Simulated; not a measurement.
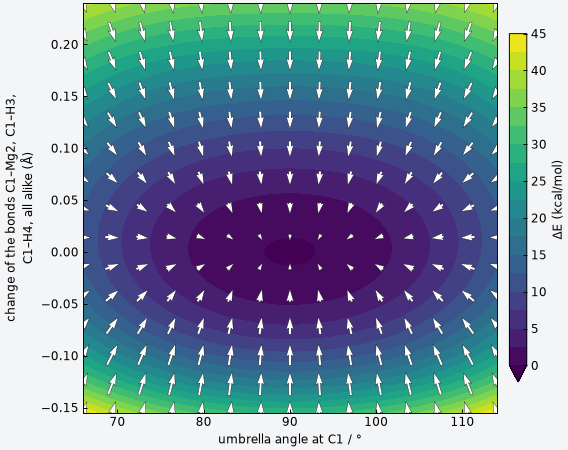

Energy landscape of CH3Mg, SMILES [CH2][MgH], spin multiplicity 2. The first coordinate is: umbrella angle at C1 (between each of its bonds and their common axis; 90 is planar); the second: change of the bonds C1–Mg2, C1–H3, C1–H4, all alike. Nothing is relaxed (all other coordinates rigid). The grid has 15 × 15 points; 120 points were computed and 105 follow by symmetry. Points are written as (first, second). Energies: kcal/mol, counted from the lowest grid point. Method: UKS PBE0-D4/def2-TZVP.

Drawn: filled contours, arrows along the force (downhill), their lengths compressed. Between grid points the surface is interpolated. 

**What does the map say about the system?**

The lowest grid point is at (90.0°, 0.014 Å). It is the only kind of minimum in the scanned range. The highest grid point, (66.0°, −0.155 Å), lies 44.7 kcal/mol above the lowest. Round the minimum the two coordinates are nearly uncoupled.

The input of one point:

```yaml
crystal:
  periodic: [false, false, false]
  atoms:
    - { symbol: C, position_ang: [-0.235108, -0.85766, 0.179063] }
    - { symbol: Mg, position_ang: [0.299752, 1.09367, -0.228534] }
    - { symbol: H, position_ang: [-1.249474, -1.199995, 0.459909] }
    - { symbol: H, position_ang: [0.446544, -1.729218, 0.151774] }
    - { symbol: H, position_ang: [0.741268, 2.704278, -0.564825] }
magnetization:
  spin_polarized: true
  initial_magnetization: 1
basis:
  gaussian: { orbitals: def2-TZVP }
hamiltonian:
  xc: pbe0
  dispersion: d4
output:
  forces: true
```

Time for the 120 points that were run: 5.1 min on 1 thread of Arm Neoverse V1 (shared host).
